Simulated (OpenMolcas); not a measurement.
# A workflow on triplet SiH3F

We compute the energy (UHF/def2-TZVPP), then the energy (CASSCF(14,11)/def2-TZVPP), then the energy (CASPT2(14,11)/def2-TZVPP) of triplet SiH3F. 

The calculation is run with OpenMolcas 26.06.

### Step 1. Starting point

SiH3F: 5 atoms, total charge 0, spin state triplet. As SMILES of the parent species, `F[SiH3]`. The coordinates come from a PBE0-D4/def2-TZVP relaxation. That shape belongs to the parent species and isn't relaxed for this state.

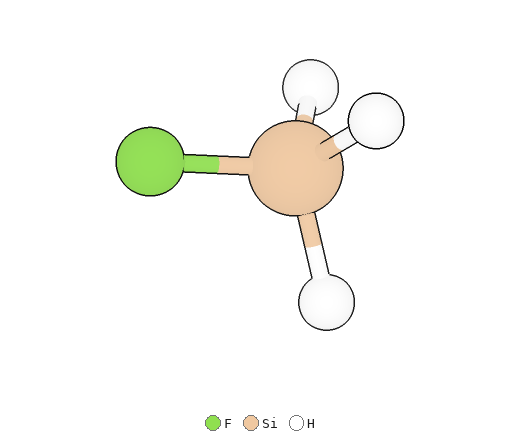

The structure, seen from a chosen angle (fluorine green, silicon light orange, hydrogen white).

### Step 2. The energy at UHF/def2-TZVPP (RICD fitting) (run 1)

Input file step1.input:

```
&GATEWAY
 BasLib=$CurrDir
 BasisSet
 F.def2-TZVPP....
 F1 -1.274600 0.162800 0.858000 angstrom
 End of Basis
 BasisSet
 Si.def2-TZVPP....
 Si2 0.043300 -0.019300 -0.030700 angstrom
 End of Basis
 BasisSet
 H.def2-TZVPP....
 H3 -0.367800 -0.192600 -1.443700 angstrom
 H4 0.768600 -1.217900 0.451600 angstrom
 H5 0.880500 1.193400 0.123400 angstrom
 End of Basis
 RICD

&SEWARD

&SCF
 UHF
 Spin=3
 PrOrbitals=0
```

The basis set def2-TZVPP is read from a file made from the Basis Set Exchange's data (not shown).

Run with:

```bash
$ export MOLCAS_MEM=1860
$ pymolcas step1.input > step1.log
```

Output:

```text
--- Start Module: gateway ---
[...]
--- Stop Module: gateway /rc=_RC_ALL_IS_WELL_ ---
--- Start Module: seward ---
[...]
      Basis functions          115
--- Stop Module: seward /rc=_RC_ALL_IS_WELL_ ---
[...]
--- Start Module: scf ---
[...]
       Convergence after  27 Iterations
[...]
::    Total SCF energy                               -389.9338506180
[...]
      Total spin, S                                     1.0029474660
[...]
      Total electronic charge=   26.000000
      Total            charge=   -0.000000
[...]
      Dipole Moment (debye):
      Origin of the operator (angstrom)=   -0.4343    0.0467    0.2913
                   X= -1.7398E-01               Y= -2.8369E-01               Z= -2.1425E+00           Total=  2.1682E+00
      Quadrupole Moment (debye*angstrom):
[...]
--- Stop Module: scf /rc=_RC_ALL_IS_WELL_ ---
[...]
```

Wall time 11 s (1 thread of Arm Neoverse V2, shared host); peak memory 0.09 GiB.

### Step 3. The energy at CASSCF(14,11)/def2-TZVPP (RICD fitting) (run 2)

Input file step2.inp:

```
&GATEWAY
  BasLib = $CurrDir
  BasisSet
  F.def2-TZVPP....
  F1 -1.274600 0.162800 0.858000 angstrom
  End of Basis
  BasisSet
  Si.def2-TZVPP....
  Si2 0.043300 -0.019300 -0.030700 angstrom
  End of Basis
  BasisSet
  H.def2-TZVPP....
  H3 -0.367800 -0.192600 -1.443700 angstrom
  H4 0.768600 -1.217900 0.451600 angstrom
  H5 0.880500 1.193400 0.123400 angstrom
  End of Basis
  RICD

&SEWARD

&RASSCF
  FileOrb = $CurrDir/step1.UnaOrb
  Spin = 3
  Nactel = 14 0 0
  Inactive = 6
  Ras2 = 11
  OrbListing = NoCore
  OrbAppear = Compact
```

The basis set def2-TZVPP is read from a file made from the Basis Set Exchange's data (not shown).

Run with:

```bash
$ export MOLCAS_MEM=1860
$ pymolcas step2.inp > step2.log
```

Output:

```text
--- Start Module: gateway ---
[...]
--- Stop Module: gateway /rc=_RC_ALL_IS_WELL_ ---
--- Start Module: seward ---
[...]
      Basis functions          115
--- Stop Module: seward /rc=_RC_ALL_IS_WELL_ ---
[...]
--- Start Module: rasscf ---
[...]
      Number of active orbitals                 11
[...]
      Spin quantum number                      1.0
[...]
      Active orbitals                           11
[...]
      Number of CSFs                         50820
[...]
      Number of root(s) required                 1
[...]
      Convergence after 27 iterations
[...]
      printout of CI-coefficients larger than  0.05 for root  1
      energy=    -390.036776
      conf/sym  11111111111     Coeff  Weight
             1  222222uu000   0.98499 0.97021
          1133  202222uu020  -0.05389 0.00290
      Natural orbitals and occupation numbers for root  1
      sym 1:   1.999332   1.982193   1.981545   1.979175   1.999722   1.999162   1.002208   1.000617   0.019511   0.018025
               0.018510
[...]
::    RASSCF root number  1 Total energy:   -390.03677621
[...]
      Total electronic charge=   26.000000
      Total            charge=   -0.000000
[...]
      Dipole Moment (debye):
      Origin of the operator (angstrom)=   -0.4343    0.0467    0.2913
                   X= -3.6834E-01               Y= -2.5359E-01               Z= -1.9884E+00           Total=  2.0381E+00
      Quadrupole Moment (debye*angstrom):
[...]
--- Stop Module: rasscf /rc=_RC_ALL_IS_WELL_ ---
[...]
```

It took 37 s on 1 thread of Arm Neoverse V2, shared host; peak memory 0.095 GiB.

### Step 4. The energy at CASPT2(14,11)/def2-TZVPP (RICD fitting) (run 3)

Input file step3.input:

```
* FH3Si CASPT2

&gateway
  baslib=$CurrDir
  basisset
  F.def2-TZVPP....
  F1 -1.274600 0.162800 0.858000 angstrom
  End of Basis
  basisset
  Si.def2-TZVPP....
  Si2 0.043300 -0.019300 -0.030700 angstrom
  End of Basis
  basisset
  H.def2-TZVPP....
  H3 -0.367800 -0.192600 -1.443700 angstrom
  H4 0.768600 -1.217900 0.451600 angstrom
  H5 0.880500 1.193400 0.123400 angstrom
  End of Basis
  ricd

&seward

&rasscf
  fileorb=$CurrDir/step2.RasOrb
  spin=3
  nactel=14 0 0
  inactive=6
  ras2=11
  orblisting=NoCore
  orbappear=Compact

&caspt2
  ipea=0.25
  imaginary=0.1
  frozen=6
```

The basis set def2-TZVPP is read from a file made from the Basis Set Exchange's data (not shown).

Run with:

```bash
$ export MOLCAS_MEM=1860
$ pymolcas step3.input > step3.log
```

Output:

```text
--- Start Module: gateway ---
[...]
--- Stop Module: gateway /rc=_RC_ALL_IS_WELL_ ---
[...]
      Basis functions          115
[...]
--- Start Module: rasscf ---
[...]
      Number of active orbitals                 11
[...]
      Spin quantum number                      1.0
[...]
      Active orbitals                           11
[...]
      Number of CSFs                         50820
[...]
      Number of root(s) required                 1
[...]
      Convergence after  7 iterations
[...]
      printout of CI-coefficients larger than  0.05 for root  1
      energy=    -390.036776
      conf/sym  11111111111     Coeff  Weight
             1  222222uu000  -0.98499 0.97021
          1133  202222uu020   0.05389 0.00290
      Natural orbitals and occupation numbers for root  1
      sym 1:   1.999332   1.982193   1.981545   1.979175   1.999722   1.999162   1.002208   1.000618   0.019511   0.018025
               0.018510
[...]
::    RASSCF root number  1 Total energy:   -390.03677621
[...]
      Total electronic charge=   26.000000
      Total            charge=   -0.000000
[...]
      Dipole Moment (debye):
      Origin of the operator (angstrom)=   -0.4343    0.0467    0.2913
                   X= -3.6840E-01               Y= -2.5359E-01               Z= -1.9884E+00           Total=  2.0381E+00
      Quadrupole Moment (debye*angstrom):
[...]
--- Stop Module: rasscf /rc=_RC_ALL_IS_WELL_ ---
[...]
--- Start Module: caspt2 ---
[...]
 ###    WARNING: User changed nr of frozen orbitals.                         ###
 ###############################################################################
[...]
      E2 (Variational):          -0.2682923622
      Total energy:            -390.3050685720
[...]
      Reference weight:           0.93308
[...]
::    CASPT2 Root  1     Total energy:   -390.30506857
[...]
--- Stop Module: caspt2 /rc=_RC_ALL_IS_WELL_ ---
[...]
```

Run time: 29 s. Hardware: 1 thread of Arm Neoverse V2, shared host; peak memory 0.12 GiB.

### Step 5. Outcome

| quantity | value |
| --- | --- |
| run 1, UHF/def2-TZVPP: total energy | -389.93385 Eh |
| run 1, UHF/def2-TZVPP: dipole moment | 2.17 D |
| run 1, UHF/def2-TZVPP: HOMO energy (highest over α and β) | -4.71 eV |
| run 1, UHF/def2-TZVPP: LUMO energy (lowest over α and β) | -3.94 eV |
| run 1, UHF/def2-TZVPP: ⟨S²⟩ | 2.009 |
| run 2, CASSCF(14,11)/def2-TZVPP: total energy | -390.03678 Eh |
| run 2, CASSCF(14,11)/def2-TZVPP: dipole moment (CASSCF density) | 2.04 D |
| run 3, CASPT2(14,11)/def2-TZVPP: total energy | -390.30507 Eh |
| run 3, CASPT2(14,11)/def2-TZVPP: dipole moment (CASSCF density) | 2.04 D |

**Reading.** Mulliken charges (run 2, CASSCF(14,11)/def2-TZVPP) run from -0.29 on F1 to +0.22 on H3.
